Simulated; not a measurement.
# CuO₂S, charge +1: a pair, distance and slip

A grid of calculations on CuO2S, charge +1, to see where the energy is lowest and how it rises around there.

Computed with an electronic-structure code. Level: RKS PBE0-D4/def2-SVPD.

**1. The system as given**

4 atoms, charge 1, spin multiplicity 1.

Atoms are counted from 1 here; the program's logs count them from 0.

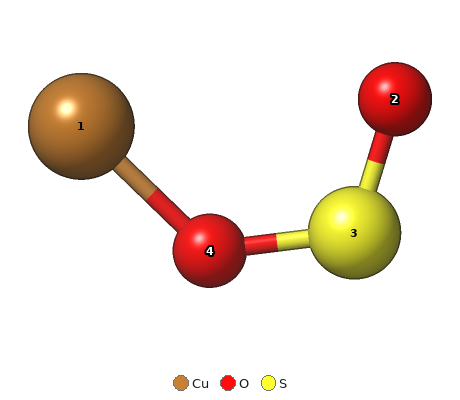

The starting geometry (copper orange, oxygen red, sulfur yellow); atoms are numbered from 1 in the order of the file.

As a file:

```xyz
4
CuO2S
Cu   -0.81954   -0.47931   -1.71140
O    -0.59606    0.45294    1.46319
S     0.73058    0.23029    0.86056
O     0.68512   -0.20392   -0.61235
```

**2. The minimum at this level**

input.yaml reads:

```yaml
crystal:
  periodic: [false, false, false]
  atoms:
    - { symbol: Cu, position_ang: [-0.819538, -0.479314, -1.7114] }
    - { symbol: O, position_ang: [-0.596062, 0.452939, 1.463189] }
    - { symbol: S, position_ang: [0.730579, 0.230293, 0.86056] }
    - { symbol: O, position_ang: [0.685121, -0.203918, -0.612349] }
total_charge: 1
basis:
  gaussian: { orbitals: def2-SVPD }
hamiltonian:
  xc: pbe0
  dispersion: d4
output:
  forces: true
relax:
  f_tol: 0.003
  max_steps: 120
```

Run with:

```sh
$ dft run input.yaml --threads 1 --pin off --max-ram 2560MiB --backend cpu --events-out ev --progress --plain --runs-dir out
```

Standard output (excerpt; [...] marks lines left out):

```text
Warning: RAYON_NUM_THREADS=1 ignored (pool sized by the plan → 1); use --threads N
[...]
Functional definition: PBE0
[...]
1108 factors; integrals over basis functions are off by at most 2.5e-4 eV
[...]
mean field -59534.46217221 eV, -2187.8511309207 hartree, gradient 3.8e-5 eV, S^2 0.000000; 0 other end points of the search recorded, 0 dependent functions left out
[...]
reference -59534.46222415 eV, -2187.8511328297 hartree; 30, 30 occupied and 77, 77 virtual orbitals, 1108 factors
relax step   1: F+E_penalty+E_count = -59534.54174211 eV  Δ(F+E_penalty+E_count) = +0.000e0 eV  max|allowed force component| = 1.972e0 eV/Å  Δτ_max = 0.0000 Å  (33 SCF iters, accepted)
[...]
relax step   6: F+E_penalty+E_count = -59534.61615091 eV  Δ(F+E_penalty+E_count) = -1.898e-4 eV  max|allowed force component| = 2.397e-2 eV/Å  Δτ_max = 0.0116 Å  (37 SCF iters, accepted)
[...]
relax step   7: F+E_penalty+E_count = -59534.61624175 eV  Δ(F+E_penalty+E_count) = -9.084e-5 eV  max|allowed force component| = 1.100e-3 eV/Å  Δτ_max = 0.0113 Å  (38 SCF iters, accepted)
1108 factors; integrals over basis functions are off by at most 2.5e-4 eV
[...]
mean field -59534.53680913 eV, -2187.8538737771 hartree, gradient 1.2e-5 eV, S^2 0.000000; 1 other end points of the search recorded, 0 dependent functions left out
[...]
reference -59534.53686151 eV, -2187.8538757021 hartree; 30, 30 occupied and 77, 77 virtual orbitals, 1108 factors
Total energy: -59534.61629413 eV, -2187.8567947971 hartree
Atom 0 at    -0.826360    -0.495018    -1.765441 Å, force     0.000169    -0.000223    -0.000602 eV/Å
Atom 1 at    -0.563322     0.455239     1.474869 Å, force     0.001100     0.000050     0.000149 eV/Å
Atom 2 at     0.727130     0.230910     0.861767 Å, force    -0.000906     0.000105     0.000568 eV/Å
Atom 3 at     0.662652    -0.191131    -0.571195 Å, force    -0.000363     0.000068    -0.000114 eV/Å
Dipole moment:    -0.111421    -0.143600    -0.497839 e Å
```

Wall time 43 s (1 thread of Arm Neoverse V1, shared host); peak memory 0.24 GiB.

Energy and force along the way:

| step | energy from step 1 (eV) | largest force component (eV/Å) |
| --- | --- | --- |
| 1 | 0.0000 | 1.9725 |
| 2 | -0.0480 | 1.2392 |
| 3 | -0.0731 | 0.0892 |
| 4 | -0.0739 | 0.0631 |
| 5 | -0.0742 | 0.0329 |
| 6 | -0.0744 | 0.0240 |
| 7 | -0.0745 | 0.0011 |

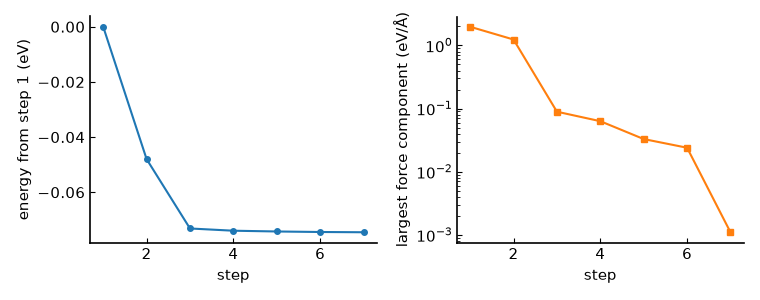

Energy and largest force along the relaxation.

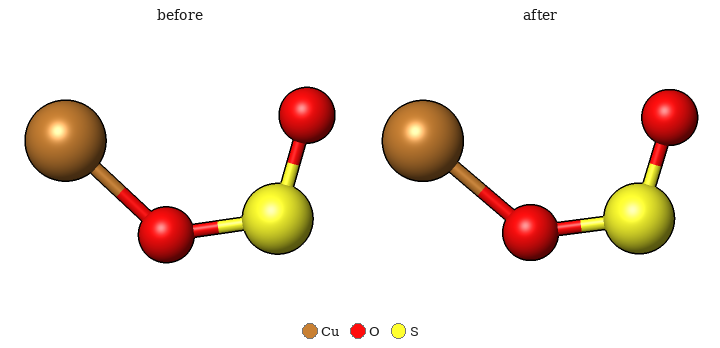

Before and after, at one scale.

Bond lengths before and after, largest changes first:

| bond | before (Å) | after (Å) | change (Å) |
| --- | --- | --- | --- |
| Cu1–O4 | 1.884 | 1.933 | +0.049 |
| S3–O4 | 1.536 | 1.495 | -0.041 |
| O2–S3 | 1.474 | 1.446 | -0.028 |

**3. Reference: SO₂ by itself**

input.yaml reads:

```yaml
crystal:
  periodic: [false, false, false]
  atoms:
    - { symbol: O, position_ang: [-0.563322, 0.455239, 1.474869] }
    - { symbol: S, position_ang: [0.72713, 0.23091, 0.861767] }
    - { symbol: O, position_ang: [0.662652, -0.191131, -0.571195] }
basis:
  gaussian: { orbitals: def2-SVPD }
hamiltonian:
  xc: pbe0
  dispersion: d4
output:
  forces: true
```

Run with:

```sh
$ dft run input.yaml --threads 1 --pin off --max-ram 2560MiB --backend cpu --events-out ev --progress --plain --runs-dir out
```

Standard output (excerpt; [...] marks lines left out):

```text
Warning: RAYON_NUM_THREADS=1 ignored (pool sized by the plan → 1); use --threads N
[...]
[... 1 set-up line as earlier in the session ...]
[...]
645 factors; their error is unknown
[...]
mean field -14913.73648531 eV, -548.0697069416 hartree, gradient 7.7e-6 eV, S^2 0.000000; 0 other end points of the search recorded, 0 dependent functions left out
[...]
reference -14913.73651955 eV, -548.0697081997 hartree; 16, 16 occupied and 57, 57 virtual orbitals, 645 factors
Total energy: -14913.77222812 eV, -548.0710204655 hartree
Atom 0 at    -0.563322     0.455239     1.474869 Å, force    -0.623161     0.249436     0.772753 eV/Å
Atom 1 at     0.727130     0.230910     0.861767 Å, force     0.112429    -0.768338    -2.582977 eV/Å
Atom 2 at     0.662652    -0.191131    -0.571195 Å, force     0.510732     0.518902     1.810224 eV/Å
Dipole moment:     0.339426     0.061737     0.246624 e Å
```

Run time: 1.3 s. Hardware: 1 thread of Arm Neoverse V1, shared host; peak memory 0.11 GiB.

**4. Reference: Cu+ by itself**

input.yaml reads:

```yaml
crystal:
  periodic: [false, false, false]
  atoms:
    - { symbol: Cu, position_ang: [-0.82636, -0.495018, -1.765441] }
total_charge: 1
basis:
  gaussian: { orbitals: def2-SVPD }
hamiltonian:
  xc: pbe0
```

Run with:

```sh
$ dft run input.yaml --threads 1 --pin off --max-ram 2560MiB --backend cpu --events-out ev --progress --plain --runs-dir out
```

Standard output:

```text
Warning: RAYON_NUM_THREADS=1 ignored (pool sized by the plan → 1); use --threads N
Engine: dft, aarch64-unknown-linux-gnu
[... 1 set-up line as earlier in the session ...]
  parameter a = 0.25
  parameter kappa = 0.804
  parameter beta = 0.06672455060314922
  exchange = (1 - a)*pbe_x(kappa = kappa, mu = beta*pi^2/3) + a*exact_x
  correlation = pbe_c(beta = beta)
257 factors; integrals over basis functions are off by at most 1.4e-4 eV
mean field evaluation 1: about -44597.7299 eV, gradient 1.1e2 eV
mean field evaluation 2: about -43786.0940 eV, gradient 2.5e2 eV
mean field evaluation 4: about -44618.6406 eV, gradient 2.0e1 eV
mean field evaluation 8: about -44619.0981 eV, gradient 2.0e-2 eV
mean field -44619.09814261 eV, -1639.7216128301 hartree, gradient 9.0e-5 eV, S^2 0.000000; 0 other end points of the search recorded, 0 dependent functions left out
reference -44619.09814594 eV, -1639.7216129524 hartree; 14, 14 occupied and 20, 20 virtual orbitals, 257 factors
Total energy: -44619.09814594 eV, -1639.7216129524 hartree
```

Run time: 0.42 s. Hardware: 1 thread of Arm Neoverse V1, shared host; peak memory 0.07 GiB.

**5. The grid**

- separation of O4 and Cu1 along their line in the relaxed pair: 9 values from 1.624 to 4.224 Å
- sideways slip of Cu1: 9 values from −3.00 to 3.00 Å

Nothing else is relaxed (both partners rigid). Energies count from the ion and the molecule far apart, frozen as in the relaxed pair, each in its own basis (no counterpoise correction). Points are written as (first, second).

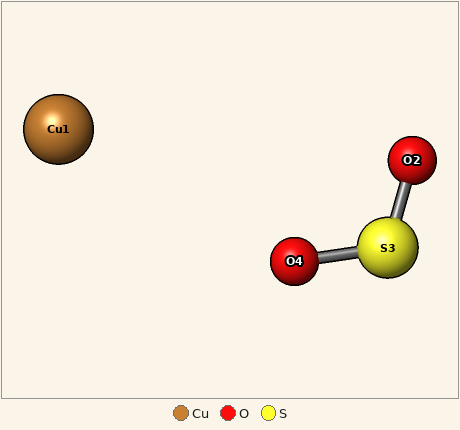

The geometry at (4.224 Å, −0.75 Å).

Below, 3 of the grid's runs; all are launched alike.

**6. Grid point (4.224 Å, −0.75 Å)**

input.yaml reads:

```yaml
crystal:
  periodic: [false, false, false]
  atoms:
    - { symbol: Cu, position_ang: [-2.113895, -1.033939, -3.731122] }
    - { symbol: O, position_ang: [-0.563322, 0.455239, 1.474869] }
    - { symbol: S, position_ang: [0.72713, 0.23091, 0.861767] }
    - { symbol: O, position_ang: [0.662652, -0.191131, -0.571195] }
total_charge: 1
basis:
  gaussian: { orbitals: def2-SVPD }
hamiltonian:
  xc: pbe0
  dispersion: d4
output:
  forces: true
```

Run with:

```sh
$ dft run input.yaml --threads 1 --pin off --max-ram 2560MiB --backend cpu --events-out ev --progress --plain --runs-dir out
```

Standard output (excerpt; [...] marks lines left out):

```text
Warning: RAYON_NUM_THREADS=1 ignored (pool sized by the plan → 1); use --threads N
[...]
[... 1 set-up line as earlier in the session ...]
[...]
1050 factors; integrals over basis functions are off by at most 6.7e-4 eV
[...]
mean field -59533.13436906 eV, -2187.8023350553 hartree, gradient 5.5e-5 eV, S^2 0.000000; 0 other end points of the search recorded, 0 dependent functions left out
[...]
reference -59533.13442853 eV, -2187.8023372407 hartree; 30, 30 occupied and 77, 77 virtual orbitals, 1050 factors
Total energy: -59533.18180952 eV, -2187.8040784600 hartree
Atom 0 at    -2.113895    -1.033939    -3.731122 Å, force     0.116284     0.038864     0.144409 eV/Å
Atom 1 at    -0.563322     0.455239     1.474869 Å, force    -0.508889     0.175557     0.535952 eV/Å
Atom 2 at     0.727130     0.230910     0.861767 Å, force     0.154224    -0.600385    -2.010823 eV/Å
Atom 3 at     0.662652    -0.191131    -0.571195 Å, force     0.238382     0.385964     1.330462 eV/Å
Dipole moment:    -0.922157    -0.532158    -1.901839 e Å
```

Run time: 4.7 s. Hardware: 1 thread of Arm Neoverse V1, shared host; peak memory 0.21 GiB.

On the map this point reads −30 kJ/mol.

**7. Grid point (1.997 Å, 0.00 Å)**

input.yaml, as its differences from that of step 6:

```diff
@@ -3,3 +3,3 @@
   atoms:
-    - { symbol: Cu, position_ang: [-2.113895, -1.033939, -3.731122] }
+    - { symbol: Cu, position_ang: [-0.875817, -0.505112, -1.805107] }
     - { symbol: O, position_ang: [-0.563322, 0.455239, 1.474869] }
```

Run with:

```sh
$ dft run input.yaml --threads 1 --pin off --max-ram 2560MiB --backend cpu --events-out ev --progress --plain --runs-dir out
```

Standard output (excerpt; [...] marks lines left out):

```text
Warning: RAYON_NUM_THREADS=1 ignored (pool sized by the plan → 1); use --threads N
[...]
[... 1 set-up line as earlier in the session ...]
[...]
1050 factors; integrals over basis functions are off by at most 6.5e-4 eV
[...]
mean field -59534.52208067 eV, -2187.8533325160 hartree, gradient 1.2e-5 eV, S^2 0.000000; 0 other end points of the search recorded, 0 dependent functions left out
[...]
reference -59534.52213324 eV, -2187.8533344482 hartree; 30, 30 occupied and 77, 77 virtual orbitals, 1050 factors
Total energy: -59534.60182092 eV, -2187.8562629163 hartree
Atom 0 at    -0.875817    -0.505112    -1.805107 Å, force     0.313045     0.070671     0.274117 eV/Å
Atom 1 at    -0.563322     0.455239     1.474869 Å, force    -0.016186     0.007643     0.023858 eV/Å
Atom 2 at     0.727130     0.230910     0.861767 Å, force    -0.028476    -0.041488    -0.143041 eV/Å
Atom 3 at     0.662652    -0.191131    -0.571195 Å, force    -0.268383    -0.036826    -0.154934 eV/Å
Dipole moment:    -0.130582    -0.150091    -0.521928 e Å
```

It took 4.8 s on 1 thread of Arm Neoverse V1, shared host; peak memory 0.22 GiB.

On the map this point reads −167 kJ/mol.

**8. The run at (3.362 Å, −1.50 Å)**

input.yaml, as its differences from that of step 7:

```diff
@@ -3,3 +3,3 @@
   atoms:
-    - { symbol: Cu, position_ang: [-0.875817, -0.505112, -1.805107] }
+    - { symbol: Cu, position_ang: [-0.972239, -1.077094, -3.748497] }
     - { symbol: O, position_ang: [-0.563322, 0.455239, 1.474869] }
```

Run with:

```sh
$ dft run input.yaml --threads 1 --pin off --max-ram 2560MiB --backend cpu --events-out ev --progress --plain --runs-dir out
```

Standard output (excerpt; [...] marks lines left out):

```text
Warning: RAYON_NUM_THREADS=1 ignored (pool sized by the plan → 1); use --threads N
[...]
[... 1 set-up line as earlier in the session ...]
[...]
1050 factors; integrals over basis functions are off by at most 6.7e-4 eV
[...]
mean field -59533.26901908 eV, -2187.8072833522 hartree, gradient 1.8e-5 eV, S^2 0.000000; 0 other end points of the search recorded, 0 dependent functions left out
[...]
reference -59533.26907973 eV, -2187.8072855808 hartree; 30, 30 occupied and 77, 77 virtual orbitals, 1050 factors
Total energy: -59533.32445397 eV, -2187.8093205466 hartree
Atom 0 at    -0.972239    -1.077094    -3.748497 Å, force     0.132001     0.081504     0.290248 eV/Å
Atom 1 at    -0.563322     0.455239     1.474869 Å, force    -0.350104     0.148154     0.461196 eV/Å
Atom 2 at     0.727130     0.230910     0.861767 Å, force    -0.013503    -0.528239    -1.785920 eV/Å
Atom 3 at     0.662652    -0.191131    -0.571195 Å, force     0.231605     0.298581     1.034476 eV/Å
Dipole moment:    -0.342343    -0.531488    -1.834349 e Å
```

Run time: 5 s. Hardware: 1 thread of Arm Neoverse V1, shared host; peak memory 0.21 GiB.

Energy on the map's scale: −44 kJ/mol.

**9. All points together**

81 points were computed. Energies in kJ/mol, from the ion and the molecule far apart, frozen as in the relaxed pair, each in its own basis (no counterpoise correction):

```tsv
sideways slip of Cu1 (Å) ↓, separation of O4 and Cu1 along their line in the relaxed pair (Å) →	1.624	1.765	1.997	2.282	2.609	2.970	3.362	3.780	4.224
3.00	−148	−137	−116	−92	−71	−54	−41	−32	−25
2.25	−151	−147	−129	−105	−82	−63	−47	−36	−27
1.50	−149	−150	−139	−116	−92	−71	−53	−40	−30
0.75	−137	−159	−159	−135	−105	−79	−58	−42	−32
0.00	−97	−153	−167	−144	−110	−81	−59	−43	−32
−0.75	−157	−166	−154	−127	−97	−72	−54	−40	−30
−1.50	−141	−130	−112	−92	−73	−57	−44	−34	−26
−2.25	−85	−79	−70	−60	−50	−41	−33	−27	−22
−3.00	−48	−46	−42	−38	−33	−29	−24	−21	−17
```

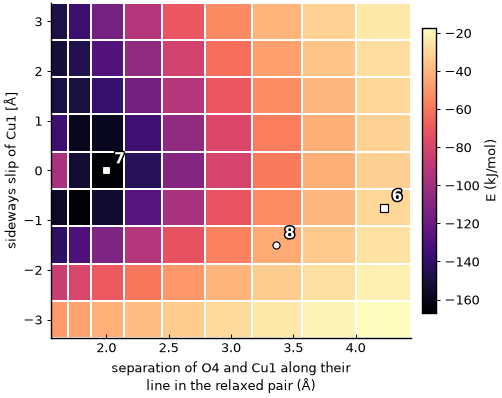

The map; numbers mark the steps of this session that print a point's run. In the figure: one coloured cell a grid point.

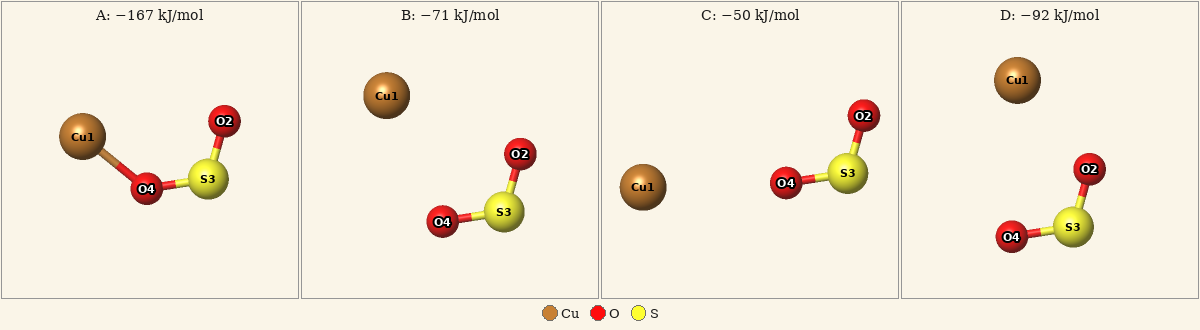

Structures on the grid, at one scale: A at (1.997 Å, 0.00 Å); B at (2.970 Å, 1.50 Å); C at (2.609 Å, −2.25 Å); D at (2.282 Å, 3.00 Å).

On the same grid, largest force on an atom (eV/Å):

```csv
"sideways slip of Cu1 (Å) ↓, separation of O4 and Cu1 along their line in the relaxed pair (Å) →",1.624,1.765,1.997,2.282,2.609,2.970,3.362,3.780,4.224
3.00,4.4,4.2,3.8,3.5,3.2,3.0,2.9,2.8,2.7
2.25,4.1,3.8,3.4,3.1,2.9,2.7,2.6,2.6,2.6
1.50,2.8,2.5,2.2,2.1,2.1,2.2,2.3,2.3,2.4
0.75,2.8,1.2,0.9,1.0,1.4,1.7,2.0,2.1,2.2
0.00,6.5,2.2,0.4,1.1,1.1,1.5,1.8,2.0,2.1
−0.75,1.5,0.5,0.9,1.1,1.3,1.6,1.8,2.0,2.1
−1.50,1.1,1.1,1.1,1.3,1.5,1.7,1.9,2.0,2.1
−2.25,1.3,1.3,1.5,1.6,1.7,1.9,2.0,2.1,2.1
−3.00,1.6,1.7,1.8,1.8,1.9,2.0,2.1,2.1,2.2
```

**10. What came out**

```
                       quantity                                                                          value
                   lowest point                                                 (1.997 Å, 0.00 Å), −167 kJ/mol
         highest computed point                                (4.224 Å, −3.00 Å), 150 kJ/mol above the lowest
largest force on an atom (eV/Å)  0.4 at (1.997 Å, 0.00 Å) to 6.5 at (1.624 Å, 0.00 Å); 0.4 at the lowest point
        time for the whole task                                               8.4 min on 1 thread, shared host
```

**Reading.** The lowest computed point is at (1.997 Å, 0.00 Å), −167 kJ/mol from the ion and the molecule far apart, frozen as in the relaxed pair, each in its own basis (no counterpoise correction). The grid is coarse, so the true minimum lies between grid points and may sit elsewhere than the lowest one. The highest computed point, (4.224 Å, −3.00 Å), lies 150 kJ/mol above the lowest. Between some neighbouring points the energy changes steeply; a change of electronic state there was not ruled out. Without a counterpoise correction the wells come out somewhat too deep.
